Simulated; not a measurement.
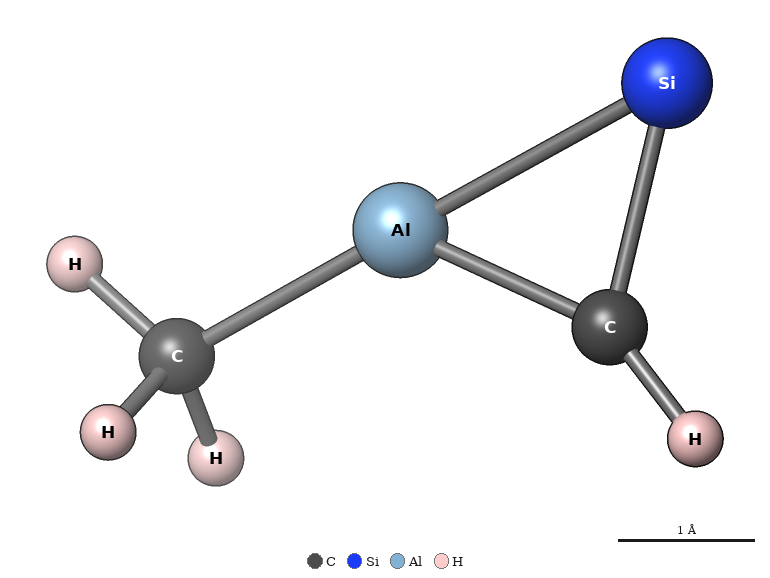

Atoms fade into the background with distance from the viewer. State: charge −1, singlet. The computed structure is the end point of a PBE-D4/def2-SVPD optimisation. No frequency run is at hand to confirm it as a minimum. Masses are those of the most abundant isotopes; constants are for the rigid equilibrium geometry.

**Classify the rotor and give the rotational constants (GHz).**

An asymmetric top (Cs): A = 17.7, B = 2.32, C = 2.08 GHz. Ray's parameter κ is −0.97, close to the prolate limit.

Time and hardware: the run behind this (8 atoms in its input) took 24 s (wall time) on 2 threads of Arm Neoverse V2. The host was shared with other jobs. The program was a development build.
